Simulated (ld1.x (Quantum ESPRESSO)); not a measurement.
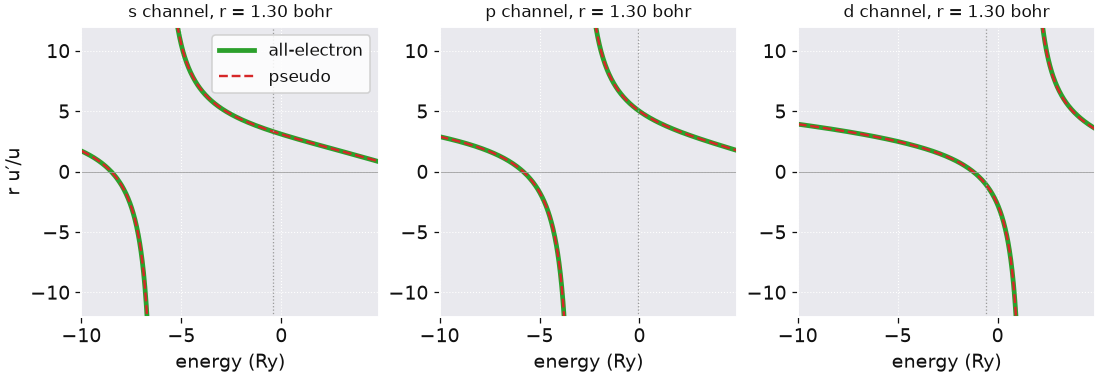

**Figure 1.** Logarithmic derivatives r u′/u at the test radius against energy, all-electron atom (solid) and pseudo-atom (dashed). Here u = r R(r). The dotted line marks the reference energy of the channel.

- Zeros of the logarithmic derivative: s: all-electron -8.5 Ry, pseudo -8.5 Ry; p: all-electron -5.8 Ry, pseudo -5.8 Ry; d: all-electron -1.2 Ry, pseudo -1.2 Ry.
- Poles, where the radial function vanishes at the test radius: s: all-electron at -6.2 Ry, pseudo at -6.1 Ry; p: all-electron at -3.2 Ry, pseudo at -3.2 Ry; d: all-electron at 1.5 Ry, pseudo at 1.5 Ry. The potential isn't sound: its overlap operator has a negative eigenvalue, -2.7. The s channel couldn't be tested for ghost states or cutoffs, since the overlap operator isn't positive definite there.

## Co: pseudopotential generation (part 1 of 2)

System: cobalt (Co, Z = 27), core [Ne], reference valence 3s2 3p6 3d7 4s2 4p0, valence charge 17.
Method: ultrasoft potential, PBE, scalar-relativistic, made with ld1.x (Quantum ESPRESSO) 7.5.

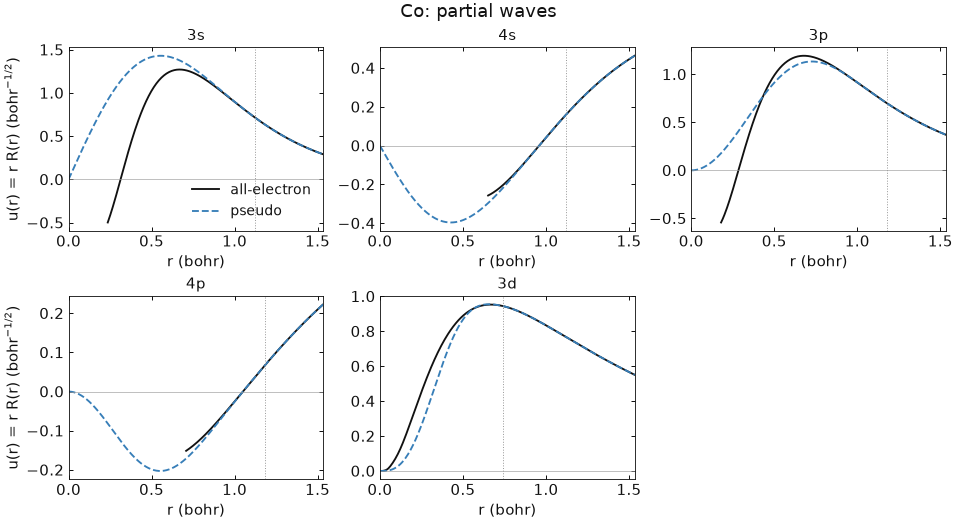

**Figure 2.** Pseudo-waves (dashed) against the all-electron radial functions (solid). Dotted lines mark the matching radii. The innermost oscillations of some all-electron curves aren't drawn. Pseudo-waves: 3s has no node; 4s has a node at about 1.0 bohr; 3p has no node; 4p has a node at about 1.0 bohr; 3d has no node. A node in 4s and 4p is allowed, since a lower shell of the same l is also in the valence.

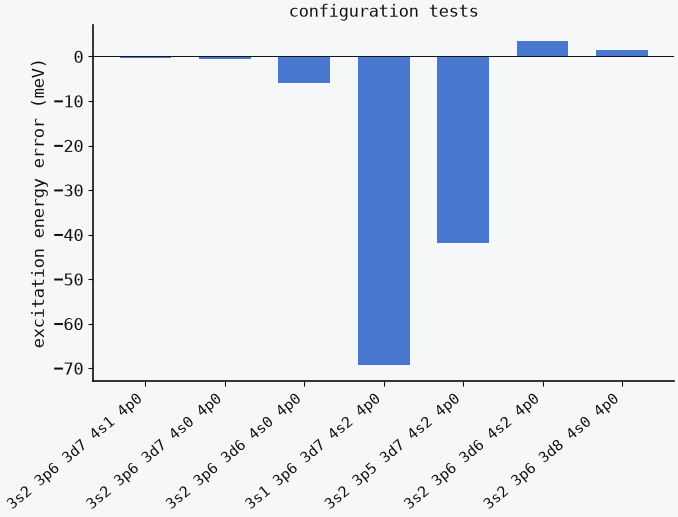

**Figure 3.** Errors, all-electron minus pseudo, of the energies of valence configurations relative to the unpolarised reference 3s2 3p6 3d7 4s2 4p0.

- Worst configuration: 3s1 3p6 3d7 4s2 4p0 (charge +1): the error is -69 meV on an all-electron energy of +110.50 eV relative to the reference, or 0.063 %.
- Configurations within 10 meV and within 50 meV: 5 and 6 of 7.
- Errors in meV: 3s2 3p6 3d7 4s1 4p0: -0.4; 3s2 3p6 3d7 4s0 4p0: -0.5; 3s2 3p6 3d6 4s0 4p0: -6.0; 3s1 3p6 3d7 4s2 4p0: -69; 3s2 3p5 3d7 4s2 4p0: -42; 3s2 3p6 3d6 4s2 4p0: +3.4; 3s2 3p6 3d8 4s0 4p0: +1.5.

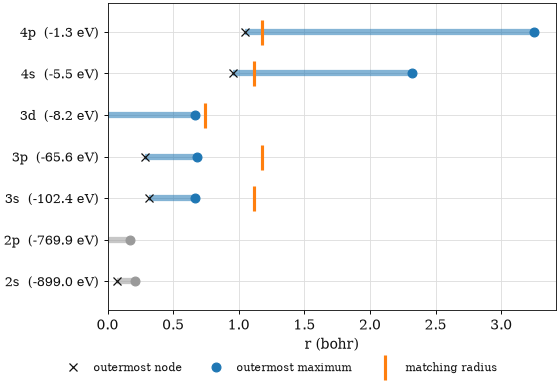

**Figure 4.** Outer shells of the all-electron reference atom: each bar runs from the outermost node (or the nucleus) to the outermost maximum of u(r); the tick is the radius chosen for the pseudo-wave. Shells without a tick have no pseudo-wave of their own. Levels, nodes and maxima are from ld1.x, scalar-relativistic.

- Radii against the shells: 3s: 1.12 bohr, outside the maximum; 3p: 1.18 bohr, outside the maximum; 3d: 0.74 bohr, outside the maximum; 4s: 1.12 bohr, between node and maximum; 4p: 1.18 bohr, between node and maximum.

These pictures come from the run below.

**Input**
```
 &input
   title='Co', zed=27., rel=1, dft='PBE', iswitch=3,
   config='[Ar] 3d7 4s2 4p0',
   nld=3, rlderiv=1.30, eminld=-10.0, emaxld=5.0, deld=0.04
 /
 &inputp
   pseudotype=3, tm=.true., lloc=-1, rcloc=0.74,
   nlcc=.true., new_core_ps=.true., rcore=0.35,
   which_augfun='PSQ', rmatch_augfun_nc=.true.,
   file_pseudopw='Co.UPF', file_wfcaegen='ae.wfc', file_wfcncgen='nc.wfc', file_beta='beta', file_chi='chi', file_wfcusgen='us.wfc'
 /
6
3S  1  0   2.00   0.00  1.02  1.12  0.0
4S  2  0   2.00   0.00  1.02  1.12  0.0
3P  2  1   6.00   0.00  1.12  1.18  0.0
4P  3  1   0.00   0.00  1.12  1.18  0.0
3D  3  2   7.00   0.00  0.58  0.74  0.0
3D  3  2   0.00  -0.15  0.58  0.74  0.0
 &test
   configts(1)='3s2 3p6 3d7 4s2 4p0'
 /
```

**Input of the test run**
```
 &input
   title='Co', zed=27., rel=1, dft='PBE', iswitch=2,
   config='[Ar] 3d7 4s2 4p0'
 /
 &test
   file_pseudo='Co.UPF', nconf=8,
   configts(1)='3s2 3p6 3d7 4s2 4p0',
   configts(2)='3s2 3p6 3d7 4s1 4p0',
   configts(3)='3s2 3p6 3d7 4s0 4p0',
   configts(4)='3s2 3p6 3d6 4s0 4p0',
   configts(5)='3s1 3p6 3d7 4s2 4p0',
   configts(6)='3s2 3p5 3d7 4s2 4p0',
   configts(7)='3s2 3p6 3d6 4s2 4p0',
   configts(8)='3s2 3p6 3d8 4s0 4p0'
 /
```

Launched with:
```bash
ld1.x < Co.in > Co.out
```

**Log**
```
     Program LD1 v.7.5
     --------------------------- All-electron run ----------------------------

     Co
     scalar relativistic calculation

     atomic number is 27.00
     dft =PBE   lsd =0 sic =0 latt =0  beta=0.20 tr2=1.0E-14
     Exchange-correlation= PBE
                           (   1   4   3   4   0   0   0)
     mesh =1193 r(mesh) =  99.89935 a.u. xmin = -7.00 dx = 0.01250
     1 Ry =  13.60569312 eV, c = 137.03599908

     n l     nl                  e(Ry)          e(Ha)          e(eV)
     1 0     1S 1( 2.00)      -558.0826      -279.0413     -7593.1006
     2 0     2S 1( 2.00)       -66.0755       -33.0378      -899.0036
     2 1     2P 1( 6.00)       -56.5897       -28.2948      -769.9416
     3 0     3S 1( 2.00)        -7.5266        -3.7633      -102.4044
     3 1     3P 1( 6.00)        -4.8242        -2.4121       -65.6364
     3 2     3D 1( 7.00)        -0.6030        -0.3015        -8.2040
     4 0     4S 1( 2.00)        -0.4020        -0.2010        -5.4697
     4 1     4P 1( 0.00)        -0.0938        -0.0469        -1.2766

     final scf error:  8.6E-15 reached in  32 iterations

     Etot =   -2786.294851 Ry,   -1393.147426 Ha,  -37909.472698 eV

     Ekin =    2822.267919 Ry,    1411.133959 Ha,   38398.911213 eV
     Encl =   -6674.713191 Ry,   -3337.356595 Ha,  -90814.099355 eV
     Eh   =    1184.776043 Ry,     592.388022 Ha,   16119.699266 eV
     Exc  =    -118.625623 Ry,     -59.312811 Ha,   -1613.983821 eV

     normalization and overlap integrals

     s(1S/1S) =  1.000000  <r> =   0.0562  <r2> =    0.0042  r(max) =   0.0366
     s(2S/2S) =  1.000000  <r> =   0.2555  <r2> =    0.0770  r(max) =   0.2131
     s(2P/2P) =  1.000000  <r> =   0.2250  <r2> =    0.0622  r(max) =   0.1723
     s(3S/3S) =  1.000000  <r> =   0.7736  <r2> =    0.6913  r(max) =   0.6648
     s(3P/3P) =  1.000000  <r> =   0.8160  <r2> =    0.7864  r(max) =   0.6816
     s(3D/3D) =  1.000000  <r> =   1.0711  <r2> =    1.5569  r(max) =   0.6648
     s(4S/4S) =  1.000000  <r> =   2.8937  <r2> =    9.7888  r(max) =   2.3202
     s(4P/4P) =  1.000000  <r> =   4.4224  <r2> =   23.7598  r(max) =   3.2517

     ------------------------ End of All-electron run ------------------------

     --------------------- Generating US pseudopotential ---------------------

      Generating local potential from pseudized AE potential:
      Matching radius rcloc =   0.7400

      Local pseudo, rcloc= 0.744 Estimated cut-off energy=    44.41 Ry

      Computing core charge for nlcc:

       r > 0.35 : true rho core
      Core charge pseudized with two Bessel functions
      Integrated core pseudo-charge :   7.60
      Wfc-us  3S rcutus= 1.110  Estimated cut-off energy=    42.40 Ry
      Wfc-us  4S rcutus= 1.110  Estimated cut-off energy=    81.20 Ry
      Wfc-us  3P rcutus= 1.167  Estimated cut-off energy=    60.53 Ry
      Wfc-us  4P rcutus= 1.167  Estimated cut-off energy=   104.65 Ry
      Wfc-us  3D rcutus= 0.744  Estimated cut-off energy=   201.66 Ry
      Wfc-us  3D rcutus= 0.744  Estimated cut-off energy=   202.77 Ry

     Q pseudized with Bessel functions
     Expected ecutrho=    1438.8667 due to l1=  2   l2=  2

     ------------------- End of pseudopotential generation -------------------

     --------------------------- All-electron run ----------------------------

     Co
     scalar relativistic calculation

     atomic number is 27.00
     dft =PBE   lsd =0 sic =0 latt =0  beta=0.20 tr2=1.0E-14
     Exchange-correlation= PBE
                           (   1   4   3   4   0   0   0)
     mesh =1193 r(mesh) =  99.89935 a.u. xmin = -7.00 dx = 0.01250
     1 Ry =  13.60569312 eV, c = 137.03599908

     n l     nl                  e(Ry)          e(Ha)          e(eV)
     1 0     1S 1( 2.00)      -558.0826      -279.0413     -7593.1006
     2 0     2S 1( 2.00)       -66.0755       -33.0378      -899.0036
     2 1     2P 1( 6.00)       -56.5897       -28.2948      -769.9416
     3 0     3S 1( 2.00)        -7.5266        -3.7633      -102.4044
     3 1     3P 1( 6.00)        -4.8242        -2.4121       -65.6364
     3 2     3D 1( 7.00)        -0.6030        -0.3015        -8.2040
     4 0     4S 1( 2.00)        -0.4020        -0.2010        -5.4697
     4 1     4P 1( 0.00)        -0.0938        -0.0469        -1.2766

     final scf error:  8.6E-15 reached in  32 iterations

     Etot =   -2786.294851 Ry,   -1393.147426 Ha,  -37909.472698 eV

     Ekin =    2822.267919 Ry,    1411.133959 Ha,   38398.911213 eV
     Encl =   -6674.713191 Ry,   -3337.356595 Ha,  -90814.099355 eV
     Eh   =    1184.776043 Ry,     592.388022 Ha,   16119.699266 eV
     Exc  =    -118.625623 Ry,     -59.312811 Ha,   -1613.983821 eV

     normalization and overlap integrals

     s(1S/1S) =  1.000000  <r> =   0.0562  <r2> =    0.0042  r(max) =   0.0366
     s(2S/2S) =  1.000000  <r> =   0.2555  <r2> =    0.0770  r(max) =   0.2131
     s(2P/2P) =  1.000000  <r> =   0.2250  <r2> =    0.0622  r(max) =   0.1723
     s(3S/3S) =  1.000000  <r> =   0.7736  <r2> =    0.6913  r(max) =   0.6648
     s(3P/3P) =  1.000000  <r> =   0.8160  <r2> =    0.7864  r(max) =   0.6816
     s(3D/3D) =  1.000000  <r> =   1.0711  <r2> =    1.5569  r(max) =   0.6648
     s(4S/4S) =  1.000000  <r> =   2.8937  <r2> =    9.7888  r(max) =   2.3202
     s(4P/4P) =  1.000000  <r> =   4.4224  <r2> =   23.7598  r(max) =   3.2517

     ------------------------ End of All-electron run ------------------------

     Computing logarithmic derivative in   1.29749
     Computing logarithmic derivative in   1.29749
     Computing the partial wave expansion
     R is outside the sphere for l=    0 j= 0.00
     R is outside the sphere for l=    0 j= 0.00
     R is outside the sphere for l=    1 j= 0.00
     R is outside the sphere for l=    1 j= 0.00
     R is outside the sphere for l=    2 j= 0.00
     R is outside the sphere for l=    2 j= 0.00

     ---------------------- Testing the pseudopotential ----------------------

     Co
     scalar relativistic calculation

     atomic number is 27.00   valence charge is 17.00
     dft =PBE   lsd =0 sic =0 latt =0  beta=0.20 tr2=1.0E-14
     mesh =1193 r(mesh) =  99.89935 xmin = -7.00 dx = 0.01250

     n l     nl             e AE (Ry)        e PS (Ry)    De AE-PS (Ry)
     1 0     3S   1( 2.00)       -7.52658       -7.52652       -0.00006
     2 1     3P   1( 6.00)       -4.82419       -4.82414       -0.00005
     3 2     3D   1( 7.00)       -0.60298       -0.60288       -0.00010
     2 0     4S   1( 2.00)       -0.40202       -0.40200       -0.00002
     3 1     4P   1( 0.00)       -0.09383       -0.09382       -0.00001

     eps = 2.3E-15  iter =  6

     Etot =   -2786.294851 Ry,   -1393.147426 Ha,  -37909.472698 eV
     Etotps =  -336.432518 Ry,    -168.216259 Ha,   -4577.397593 eV

     Ekin =     149.188104 Ry,      74.594052 Ha,    2029.807562 eV
     Encl =    -712.043330 Ry,    -356.021665 Ha,   -9687.843043 eV
     Ehrt =     252.959903 Ry,     126.479951 Ha,    3441.694812 eV
     Ecxc =     -76.464139 Ry,     -38.232069 Ha,   -1040.347609 eV
     (Ecc =     -42.248773 Ry,     -21.124387 Ha,    -574.823845 eV)
     Epseu=      49.926944 Ry,      24.963472 Ha,     679.290685 eV

     ---------------------- End of pseudopotential test ----------------------
```

**Output of the test run (extracts)**
```
     ---------------------- Testing the pseudopotential ----------------------

     Co
     scalar relativistic calculation

     atomic number is 27.00   valence charge is 17.00
     dft =PBE   lsd =0 sic =0 latt =0  beta=0.20 tr2=1.0E-14
     mesh =1193 r(mesh) =  99.89935 xmin = -7.00 dx = 0.01250

     n l     nl             e AE (Ry)        e PS (Ry)    De AE-PS (Ry)
     1 0     3S   1( 2.00)       -7.52658       -7.52652       -0.00006
     2 1     3P   1( 6.00)       -4.82419       -4.82414       -0.00005
     3 2     3D   1( 7.00)       -0.60298       -0.60288       -0.00010
     2 0     4S   1( 2.00)       -0.40202       -0.40200       -0.00002
     3 1     4P   1( 0.00)       -0.09383       -0.09382       -0.00001

     eps = 2.3E-15  iter =  6

     Etot =   -2786.294851 Ry,   -1393.147426 Ha,  -37909.472698 eV
     Etotps =  -336.432518 Ry,    -168.216259 Ha,   -4577.397593 eV

     Ekin =     149.188104 Ry,      74.594052 Ha,    2029.807562 eV
     Encl =    -712.043330 Ry,    -356.021665 Ha,   -9687.843043 eV
     Ehrt =     252.959903 Ry,     126.479951 Ha,    3441.694812 eV
     Ecxc =     -76.464139 Ry,     -38.232069 Ha,   -1040.347609 eV
     (Ecc =     -42.248773 Ry,     -21.124387 Ha,    -574.823845 eV)
     Epseu=      49.926944 Ry,      24.963472 Ha,     679.290685 eV

     ---------------------- End of pseudopotential test ----------------------

     ---------------------- Testing the pseudopotential ----------------------

     Co
     scalar relativistic calculation

     atomic number is 27.00   valence charge is 17.00
     dft =PBE   lsd =0 sic =0 latt =0  beta=0.20 tr2=1.0E-14
     mesh =1193 r(mesh) =  99.89935 xmin = -7.00 dx = 0.01250

     n l     nl             e AE (Ry)        e PS (Ry)    De AE-PS (Ry)
     1 0     3S   1( 2.00)       -8.17488       -8.17479       -0.00009
     2 1     3P   1( 6.00)       -5.47350       -5.47317       -0.00033
     3 2     3D   1( 7.00)       -1.24646       -1.24644       -0.00002
     2 0     4S   1( 1.00)       -0.93803       -0.93797       -0.00006
     3 1     4P   1( 0.00)       -0.54886       -0.54888        0.00002

     eps = 4.0E-15  iter =  9

     Etot =   -2785.631149 Ry,   -1392.815574 Ha,  -37900.442564 eV
     Etotps =  -335.768782 Ry,    -167.884391 Ha,   -4568.367005 eV
     dEtot_ae =       0.663703 Ry
     dEtot_ps =       0.663736 Ry,   Delta E=      -0.000033 Ry

     Ekin =     149.241519 Ry,      74.620759 Ha,    2030.534306 eV
     Encl =    -701.220649 Ry,    -350.610324 Ha,   -9540.592959 eV
     Ehrt =     242.350690 Ry,     121.175345 Ha,    3297.349121 eV
     Ecxc =     -76.101232 Ry,     -38.050616 Ha,   -1035.410003 eV
     (Ecc =     -42.248773 Ry,     -21.124387 Ha,    -574.823845 eV)
     Epseu=      49.960889 Ry,      24.980445 Ha,     679.752530 eV

     ---------------------- End of pseudopotential test ----------------------

     ---------------------- Testing the pseudopotential ----------------------

     Co
     scalar relativistic calculation

     atomic number is 27.00   valence charge is 17.00
     dft =PBE   lsd =0 sic =0 latt =0  beta=0.20 tr2=1.0E-14
     mesh =1193 r(mesh) =  99.89935 xmin = -7.00 dx = 0.01250

     n l     nl             e AE (Ry)        e PS (Ry)    De AE-PS (Ry)
     1 0     3S   1( 2.00)       -8.92863       -8.92849       -0.00014
     2 1     3P   1( 6.00)       -6.22769       -6.22698       -0.00072
     3 2     3D   1( 7.00)       -1.98916       -1.98927        0.00011
     2 0     4S   1( 0.00)       -1.53869       -1.53852       -0.00017
     3 1     4P   1( 0.00)       -1.07841       -1.07846        0.00005

     eps = 2.5E-15  iter = 11

     Etot =   -2784.397424 Ry,   -1392.198712 Ha,  -37883.656885 eV
     Etotps =  -334.535056 Ry,    -167.267528 Ha,   -4551.581308 eV
     dEtot_ae =       1.897427 Ry
     dEtot_ps =       1.897462 Ry,   Delta E=      -0.000035 Ry

     Ekin =     149.067149 Ry,      74.533575 Ha,    2028.161884 eV
     Encl =    -688.625427 Ry,    -344.312714 Ha,   -9369.226241 eV
     Ehrt =     230.713374 Ry,     115.356687 Ha,    3139.015370 eV
     Ecxc =     -75.723040 Ry,     -37.861520 Ha,   -1030.264446 eV
     (Ecc =     -42.248773 Ry,     -21.124387 Ha,    -574.823845 eV)
     Epseu=      50.032888 Ry,      25.016444 Ha,     680.732124 eV

     ---------------------- End of pseudopotential test ----------------------

     ---------------------- Testing the pseudopotential ----------------------

     Co
     scalar relativistic calculation

     atomic number is 27.00   valence charge is 17.00
     dft =PBE   lsd =0 sic =0 latt =0  beta=0.20 tr2=1.0E-14
     mesh =1193 r(mesh) =  99.89935 xmin = -7.00 dx = 0.01250

     n l     nl             e AE (Ry)        e PS (Ry)    De AE-PS (Ry)
     1 0     3S   1( 2.00)      -10.34477      -10.34663        0.00186
     2 1     3P   1( 6.00)       -7.62638       -7.62870        0.00232
     3 2     3D   1( 6.00)       -3.31966       -3.32046        0.00079
     2 0     4S   1( 0.00)       -2.38146       -2.38173        0.00027
     3 1     4P   1( 0.00)       -1.82341       -1.82299       -0.00043

     eps = 2.8E-15  iter = 14

     Etot =   -2781.761040 Ry,   -1390.880520 Ha,  -37847.787048 eV
     Etotps =  -331.898264 Ry,    -165.949132 Ha,   -4515.705931 eV
     dEtot_ae =       4.533812 Ry
     dEtot_ps =       4.534253 Ry,   Delta E=      -0.000442 Ry

     Ekin =     144.693628 Ry,      72.346814 Ha,    1968.657102 eV
     Encl =    -662.748365 Ry,    -331.374182 Ha,   -9017.150872 eV
     Ehrt =     210.444950 Ry,     105.222475 Ha,    2863.249406 eV
     Ecxc =     -74.431683 Ry,     -37.215841 Ha,   -1012.694631 eV
     (Ecc =     -42.248773 Ry,     -21.124387 Ha,    -574.823845 eV)
     Epseu=      50.143205 Ry,      25.071603 Ha,     682.233064 eV

     ---------------------- End of pseudopotential test ----------------------
```

(Continued in part 2.) Outcome of the run: generated, but the overlap operator is not positive, so unusable.

Cost: the calculation behind this needed 1.5 s of wall time on one thread (processor not recorded).
